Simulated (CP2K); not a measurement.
# C 1s spectrum of allene

The C K edge of one free molecule of allene (C₃H₄), computed by linear-response time-dependent DFT in CP2K (PBE with 45 % exact exchange, aug-cc-pVTZ basis) at a relaxed geometry; the core level is corrected by the GW2X method. Each line is drawn as a Gaussian of 0.4 eV full width. Dashed lines mark the ionisation thresholds.

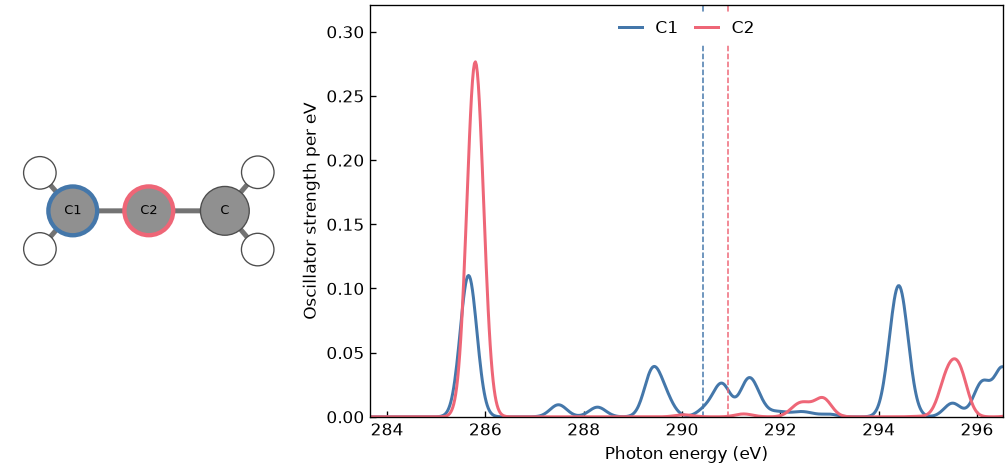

The first maxima lie at 285.7 eV for C1 (bonded to C and two H) and 285.8 eV for C2 (bonded to two C). The level of C2 is the deepest: its ionisation energy, 290.9 eV, exceeds that of C1 by 0.5 eV. C1 stands for two atoms with the same bonds; the curves are for one atom. Against measured spectra such C 1s lines come out up to 2.5 eV too high, by how much varies from molecule to molecule. Vibrations aren't included. Above the threshold the continuum is cut into single lines by the finite basis, so their positions mean little.

Run time: 35 s on 2 threads of Arm Neoverse V1, shared host (CP2K, core-level spectrum, PBEh(45%), all-electron, C3H4, 7 atoms, basis aug-cc-pVTZ).
